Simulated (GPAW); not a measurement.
# 1T-GeBr2 monolayer: simulated STM images

Wanted: filled- and empty-state images of 1T-GeBr2 monolayer, with its work function.

Main program and level: GPAW 26.7.0; GPAW, PAW setups; layer in a repeated cell with vacuum, relaxation of atoms and in-plane cell, in the first sound run; inputs show where later runs differ.

### Step 1. Starting point

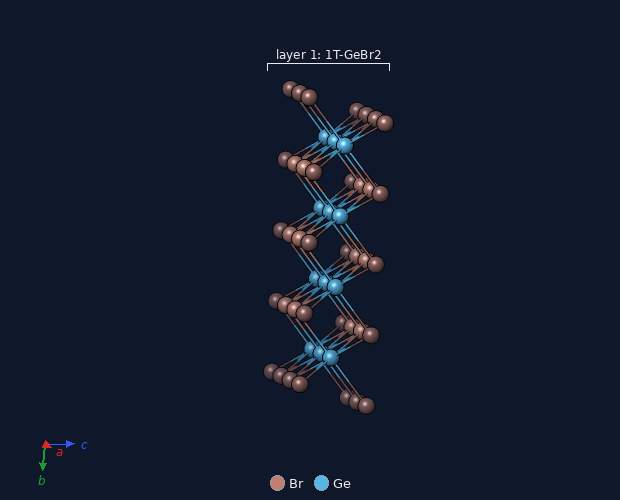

Start, viewed from the side, with the c axis across the page; bromine pink, germanium blue. 2×3×1 cells are drawn. Some periodic images of atoms are drawn too.

The cell holds 3 atoms: 2 Br and 1 Ge. Cell: a = 3.289 Å, b = 3.289 Å, c = 20.803 Å, α = 90.0°, β = 90.0°, γ = 120.0°. Vacuum lies along c.

### Step 2. Relaxing the atoms

Forces are removed first; all later runs use this geometry.

File run.py:

```python
import json
import numpy as np
from ase import Atoms
from ase.filters import FrechetCellFilter
from ase.optimize import BFGS
from gpaw import GPAW, PW

slab = Atoms(
    ['Br', 'Ge', 'Br'],
    positions=[
        [1.64437, 0.94938, 9.00000],
        [0.00000, 0.00000, 10.40155],
        [-0.00000, 1.89875, 11.80309]],
    cell=[[3.28874, 0.0, 0.0], [-1.64437, 2.84813, 0.0], [0.0, 0.0, 20.8031]],
    pbc=[True, True, True])

slab.calc = GPAW(mode=PW(600), xc='PBE', kpts={'size': (12, 12, 1), 'gamma': True},
                 occupations={'name': 'fermi-dirac', 'width': 0.05}, nbands='200%',
                 convergence={'density': 1e-05}, maxiter=200,
                 symmetry={'tolerance': 1e-3}, txt='slab.txt')
result = {}
# The in-plane cell is free; stress needs a cell that repeats along all three vectors
path = []
opt = BFGS(FrechetCellFilter(slab, mask=[1, 1, 0, 0, 0, 1]), maxstep=0.2)
opt.attach(lambda: path.append((slab.get_potential_energy(), slab.positions.tolist(), slab.get_forces().tolist())))
result['relaxed'] = bool(opt.run(fmax=0.02, steps=45))
result['path'] = path
result['cell'] = slab.cell.tolist()
print('in-plane lattice', slab.cell.cellpar().round(4)[[0, 1, 5]])
energy = slab.get_potential_energy()
fermi = slab.calc.get_fermi_level()
v = slab.calc.get_electrostatic_potential().mean((0, 1)) - fermi
n = slab.calc.get_pseudo_density().mean((0, 1))
L = slab.cell[2, 2]
z = np.arange(len(v)) * L / len(v)
low, high = slab.positions[:, 2].min(), slab.positions[:, 2].max()
below, above = np.interp([low - 6.8, high + 6.8], z, v)
slopes = [np.interp(x, z, np.gradient(v, z)) for x in (low - 6.8, high + 6.8)]
eps = np.array([[slab.calc.get_eigenvalues(k, s) for k in range(len(slab.calc.get_ibz_k_points()))]
                for s in range(slab.calc.get_number_of_spins())]) - fermi
top, bottom = eps[eps < 0].max(), eps[eps > 0].min()
dipole = slab.get_dipole_moment()[2]
print(f'energy {energy:.4f} eV, Fermi level {fermi:.4f} eV, dipole {dipole:.5f} e A')
print(f'potential 6.8 A off the faces, from the Fermi level: lower {below:.4f} eV, upper {above:.4f} eV')
print(f'slope of the potential there: lower {slopes[0]:.5f}, upper {slopes[1]:.5f} eV/A')
print(f'nearest levels on the mesh: {top:.4f} and {bottom:.4f} eV')
print('magnetic moment', round(slab.get_magnetic_moment(), 3))
result.update(energy=energy, fermi=fermi, dipole=dipole, below=below, above=above, slopes=slopes, edges=[top, bottom],
              z=z.tolist(), v=v.tolist(), n=n.tolist(), positions=slab.positions.tolist(),
              forces=slab.get_forces(apply_constraint=False).tolist(), moments=slab.get_magnetic_moments().tolist())
json.dump(result, open('result.json', 'w'))
```

Launch:

```
$ OMP_NUM_THREADS=1 OPENBLAS_NUM_THREADS=1 python run.py
```

Output:

```text
Step          Energy          fmax
BFGS:    0       -4.789425        7.176934
BFGS:    1       -6.886308        4.906815
BFGS:    2       -8.964874        1.889173
BFGS:    3       -9.345638        0.825980
BFGS:    4       -9.413169        0.371761
BFGS:    5       -9.423848        0.357753
BFGS:    6       -9.434824        0.407786
BFGS:    7       -9.456931        0.421203
BFGS:    8       -9.484519        0.334547
BFGS:    9       -9.505585        0.153959
BFGS:   10       -9.511093        0.043329
BFGS:   11       -9.511401        0.006773
in-plane lattice [  4.0669   4.0669 120.    ]
energy -9.5114 eV, Fermi level -2.9013 eV, dipole 0.00053 e A
potential 6.8 A off the faces, from the Fermi level: lower 5.4195 eV, upper 5.4197 eV
slope of the potential there: lower -0.00011, upper 0.00001 eV/A
nearest levels on the mesh: -1.1905 and 1.1576 eV
magnetic moment 0.0
```

Run time: 6.5 min. Hardware: 1 thread of Intel Xeon Platinum 8559C (Emerald Rapids), shared host; peak memory 0.52 GiB.

This step gave:

| Quantity | Value |
| --- | --- |
| dipole along the normal | 5.35e-4 e·Å |
| levels nearest the Fermi level on the mesh | -1.191, 1.158 eV from the Fermi level |

The electrostatic potential energy of an electron (without an applied field's), less the Fermi level, planar mean by z:

```tsv
z (Å)	electrostatic potential energy of an electron (without an applied field's), less the Fermi level, planar mean (eV)
0	5.42
2	5.42
4	5.42
6	5.41
8	2.28
10	-5.22
12	-9.93
14	5.35
16	5.42
18	5.42
20	5.42
```

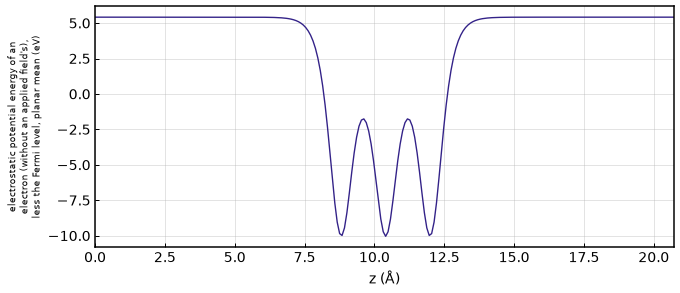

Electrostatic potential energy of an electron (without an applied field's), less the Fermi level, planar mean against z.

Pseudo valence density, planar mean against z:

```tsv
z (Å)	pseudo valence density, planar mean (e/Å³)
4	8.0e-7
6	3.2e-4
8	0.154
10	0.209
12	0.273
14	0.00400
16	7.2e-6
```

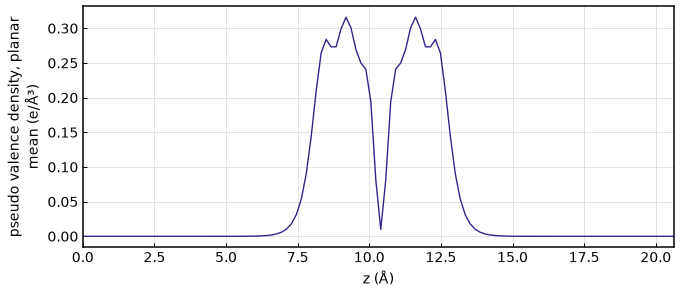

Pseudo valence density, planar mean, plotted against z.

The relaxation lowered the energy of the cell by 4.72 eV (energies extrapolated to zero smearing; the optimiser's log prints free energies). The largest force left on a free atom is 0.0017 eV/Å.

### Step 3. The slab's potential

With the geometry fixed, the planar mean of the potential gives the vacuum level on each side.

This step: GPAW, PAW setups; slab in vacuum (GPAW 26.7.0).

The cell differs from the one that the last finished run ended in (c 20.803 → 21.209 Å).

File run.py:

```python
import json
import numpy as np
from ase import Atoms
from ase.dft.stm import STM
from gpaw import GPAW, PW

slab = Atoms(
    ['Br', 'Ge', 'Br'],
    positions=[
        [2.03345, 1.17402, 9.00000],
        [-0.00000, 0.00000, 10.60433],
        [-0.00000, 2.34802, 12.20865]],
    cell=[[4.0669, -0.0, 0.0], [-2.03345, 3.52203, 0.0], [0.0, 0.0, 21.2086]],
    pbc=[True, True, False])

slab.calc = GPAW(mode=PW(400), xc='PBE', kpts={'size': (12, 12, 1), 'gamma': True},
                 occupations={'name': 'fermi-dirac', 'width': 0.05}, nbands='200%',
                 convergence={'density': 1e-05}, maxiter=200,
                 poissonsolver={'dipolelayer': 'xy'},
                 symmetry={'tolerance': 1e-3}, txt='slab.txt')
result = {}
energy = slab.get_potential_energy()
fermi = slab.calc.get_fermi_level()
v = slab.calc.get_electrostatic_potential().mean((0, 1)) - fermi
n = slab.calc.get_pseudo_density().mean((0, 1))
L = slab.cell[2, 2]
z = np.arange(len(v)) * L / len(v)
low, high = slab.positions[:, 2].min(), slab.positions[:, 2].max()
below, above = np.interp([low - 6.8, high + 6.8], z, v)
slopes = [np.interp(x, z, np.gradient(v, z)) for x in (low - 6.8, high + 6.8)]
eps = np.array([[slab.calc.get_eigenvalues(k, s) for k in range(len(slab.calc.get_ibz_k_points()))]
                for s in range(slab.calc.get_number_of_spins())]) - fermi
top, bottom = eps[eps < 0].max(), eps[eps > 0].min()
dipole = slab.get_dipole_moment()[2]
print(f'energy {energy:.4f} eV, Fermi level {fermi:.4f} eV, dipole {dipole:.5f} e A')
print(f'potential 6.8 A off the faces, from the Fermi level: lower {below:.4f} eV, upper {above:.4f} eV')
print(f'slope of the potential there: lower {slopes[0]:.5f}, upper {slopes[1]:.5f} eV/A')
print(f'nearest levels on the mesh: {top:.4f} and {bottom:.4f} eV')
print('magnetic moment', round(slab.get_magnetic_moment(), 3))
result.update(energy=energy, fermi=fermi, dipole=dipole, below=below, above=above, slopes=slopes, edges=[top, bottom],
              z=z.tolist(), v=v.tolist(), n=n.tolist(), positions=slab.positions.tolist(),
              forces=slab.get_forces(apply_constraint=False).tolist(), moments=slab.get_magnetic_moments().tolist())

# Images need the states of the whole zone, up to time reversal
slab.calc = slab.calc.fixed_density(symmetry={'point_group': False}, txt='states.txt', nbands='320%',
                                    convergence={'bands': 'CBM+2.3'})
stm = STM(slab)
result['stm'] = []
for bias in [-1.5, 2.0]:
    height = high + 3.0
    current = stm.get_averaged_current(bias, height)
    x, y, h = stm.scan(bias, current)
    i, f = divmod(height / L * stm.ldos.shape[2], 1)
    I = abs((1 - f) * stm.ldos[:, :, int(i)] + f * stm.ldos[:, :, int(i) + 1])
    print(f'bias {bias} V: mean current at 3.0 A {current:.4e}, corrugation {np.ptp(h):.4f} A')
    result['stm'].append(dict(bias=bias, current=current, h=(h - high).tolist(), I=I.tolist()))
json.dump(result, open('result.json', 'w'))
```

Output:

```text
energy -9.5033 eV, Fermi level -2.7220 eV, dipole 0.00122 e A
potential 6.8 A off the faces, from the Fermi level: lower 5.1960 eV, upper 5.1885 eV
slope of the potential there: lower -0.00007, upper 0.00007 eV/A
nearest levels on the mesh: -1.4176 and 0.9304 eV
magnetic moment 0.0
bias -1.5 V: mean current at 3.0 A 6.5701e-06, corrugation 0.8340 A
bias 2.0 V: mean current at 3.0 A 4.8263e-05, corrugation 0.2716 A
```

Wall time 69 s (1 thread); peak memory 0.54 GiB.

Numbers from this step:

| Item | Value |
| --- | --- |
| dipole along the normal | 0.001222 e·Å |
| levels nearest the Fermi level on the mesh | -1.418, 0.9304 eV from the Fermi level |
| upper work function | 5.188 eV |
| lower work function | 5.196 eV |
| corrugation -1.5 | 0.8340 Å |
| corrugation 2 | 0.2716 Å |
| upper ionisation energy | 6.606 eV |

Electrostatic potential energy of an electron (without an applied field's), less the Fermi level, planar mean against z:

```tsv
z (Å)	electrostatic potential energy of an electron (without an applied field's), less the Fermi level, planar mean (eV)
0	5.19
2	5.20
4	5.20
6	5.19
8	3.54
10	-2.92
12	-8.72
14	5.05
16	5.19
18	5.19
20	5.19
```

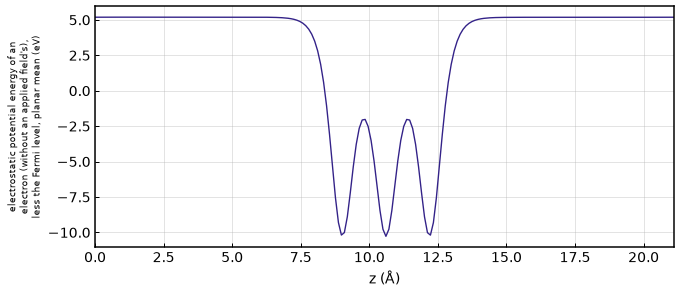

Electrostatic potential energy of an electron (without an applied field's), less the Fermi level, planar mean, plotted against z.

The pseudo valence density, planar mean by z:

```tsv
z (Å)	pseudo valence density, planar mean (e/Å³)
4	3.1e-7
6	1.7e-4
8	0.0899
10	0.243
12	0.297
14	0.00785
16	1.3e-5
```

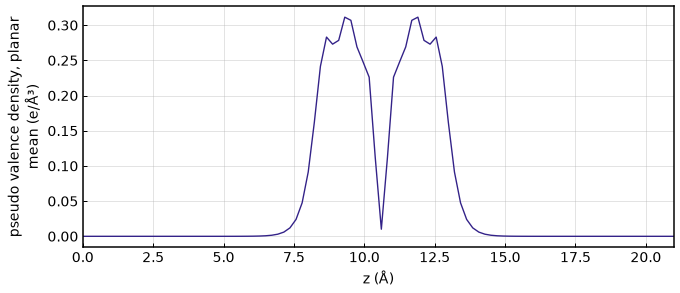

Pseudo valence density, planar mean, plotted against z.

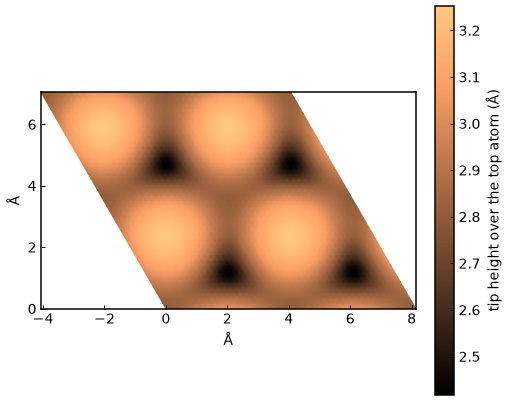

Tip height over the top atom over a1 and a2. Sample bias -1.5 V, constant current at the mean current 3.0 Å over the top atom. The cell is repeated, with its origin at the lower left corner.

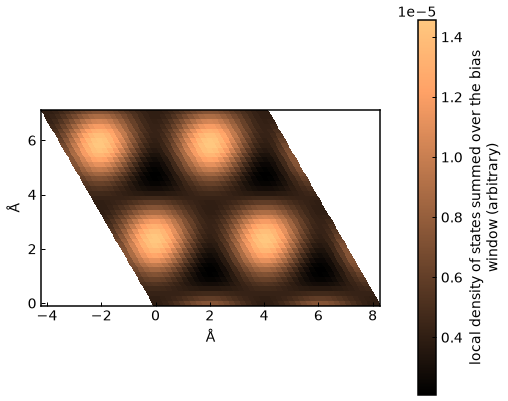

Local density of states summed over the bias window over a1 and a2. Sample bias -1.5 V, constant height 3.0 Å over the top atom. The cell is repeated, with its origin at the lower left corner.

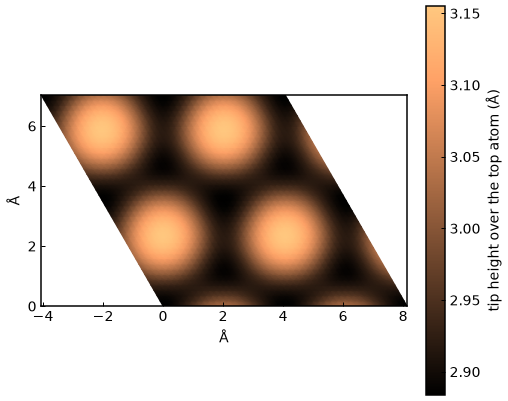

Tip height over the top atom over a1 and a2. Sample bias 2 V, constant current at the mean current 3.0 Å over the top atom. The cell is repeated, with its origin at the lower left corner.

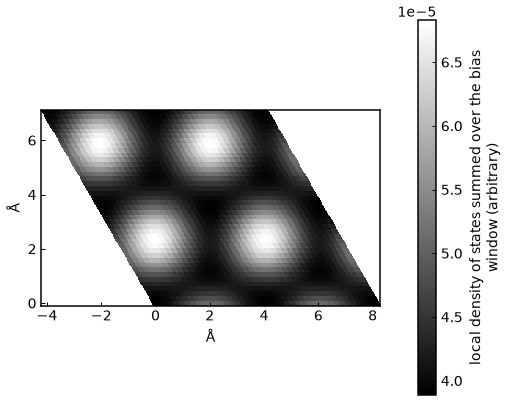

Local density of states summed over the bias window over a1 and a2. Sample bias 2 V, constant height 3.0 Å over the top atom. The cell is repeated, with its origin at the lower left corner.

The layer is gapped, so the Fermi level lies somewhere inside the gap, set by smearing and numerics, and these work functions are no property of the material; the band edges below the vacuum level are. The potential is flat to 6.8e-5 eV/Å where it is read, so the vacuum is wide enough.

### Step 4. A changed run

One more run, with changed settings.

run.py: that of step 3 with these lines changed.

```diff
@@ -3,4 +3,4 @@
 from ase import Atoms
-from ase.dft.stm import STM
 from gpaw import GPAW, PW
+from gpaw.external import ConstantElectricField
 
@@ -13,3 +13,3 @@
     cell=[[4.0669, -0.0, 0.0], [-2.03345, 3.52203, 0.0], [0.0, 0.0, 21.2086]],
-    pbc=[True, True, False])
+    pbc=[True, True, True])
 
@@ -17,4 +17,4 @@
                  occupations={'name': 'fermi-dirac', 'width': 0.05}, nbands='200%',
-                 convergence={'density': 1e-05}, maxiter=200,
-                 poissonsolver={'dipolelayer': 'xy'},
+                 convergence={'density': 1e-05}, maxiter=100,
+                 external=ConstantElectricField(0.1, [0, 0, 1]),
                  symmetry={'tolerance': 1e-3}, txt='slab.txt')
@@ -42,16 +42,2 @@
               forces=slab.get_forces(apply_constraint=False).tolist(), moments=slab.get_magnetic_moments().tolist())
-
-# Images need the states of the whole zone, up to time reversal
-slab.calc = slab.calc.fixed_density(symmetry={'point_group': False}, txt='states.txt', nbands='320%',
-                                    convergence={'bands': 'CBM+2.3'})
-stm = STM(slab)
-result['stm'] = []
-for bias in [-1.5, 2.0]:
-    height = high + 3.0
-    current = stm.get_averaged_current(bias, height)
-    x, y, h = stm.scan(bias, current)
-    i, f = divmod(height / L * stm.ldos.shape[2], 1)
-    I = abs((1 - f) * stm.ldos[:, :, int(i)] + f * stm.ldos[:, :, int(i) + 1])
-    print(f'bias {bias} V: mean current at 3.0 A {current:.4e}, corrugation {np.ptp(h):.4f} A')
-    result['stm'].append(dict(bias=bias, current=current, h=(h - high).tolist(), I=I.tolist()))
 json.dump(result, open('result.json', 'w'))
```

Output:

```text
energy -9.5058 eV, Fermi level -2.7629 eV, dipole 0.04950 e A
potential 6.8 A off the faces, from the Fermi level: lower 5.2982 eV, upper 5.1685 eV
slope of the potential there: lower 0.02941, upper 0.02955 eV/A
nearest levels on the mesh: -1.3772 and 0.9706 eV
magnetic moment 0.0
```

It took 48 s on 1 thread; peak memory 0.4 GiB.

The run finished. A setting was moved off its sound value on purpose, so it serves as a test and not as the result.

The fault put into the input: a field without a dipole layer in a repeating cell (field = 0.1, dipole = false and pbc_z = true).

Side by side:

```tsv
quantity	this run	sound run	difference
dipole along the normal (e·Å)	0.049496	0.0012221	0.0483
```

The two runs differ clearly in the dipole along the normal: 0.0495 e·Å against 0.00122 e·Å.

### Step 5. What came out

| Quantity | Value |
| --- | --- |
| work function, upper and lower face (Fermi level placed in the gap by the smearing) | 5.188 and 5.196 eV |
| ionisation energy from the upper face (highest filled level on the mesh) | 6.61 eV |
| electron affinity from the upper face (lowest empty Kohn-Sham level on the mesh) | 4.26 eV |
| dipole along the normal | 0.0012 e Å, near the numerical noise |
| corrugation at -1.5 V | 0.834 Å |
| corrugation at 2 V | 0.272 Å |

In words: The corrugation at constant current is largest at -1.5 V, where the tip height varies by 0.83 Å over the cell. Negative sample bias images filled states, positive bias empty ones. The levels nearest the Fermi level on the mesh lie 2.35 eV apart, so the slab is gapped there: the smearing puts the Fermi level inside the gap, and from either face the ionisation energy is the work function plus 1.4 eV. Both are Kohn-Sham levels on the mesh, and semilocal gaps are too small, so the affinity tends to come out too large and the ionisation energy too small. The images are of Tersoff-Hamann type: an s-wave tip, no tip-sample forces, heights closer than in a microscope. The starting lattice was a guess from atomic radii; the relaxation moved it by 24 %. Biases count from a Fermi level whose place in the gap is arbitrary, so only their reach past the band edges has a meaning. The small printed dipole stands for a step of -15 meV from the lower to the upper face, and the probes find -7.5 meV; values this small are near the numerical noise of both. The layer's cell and atoms come from the relaxation; spin-orbit coupling and temperature are left out.

[Logs are printed without paths, hosts, clocks, repeated set-up lines and the standing remarks that a program may print on its own settings, such as how far it seeks lower states.]

[Hosts, paths, dates, database ids (printed as entryN), source tags and the programs' standing remarks are cut or masked in the printed files.]
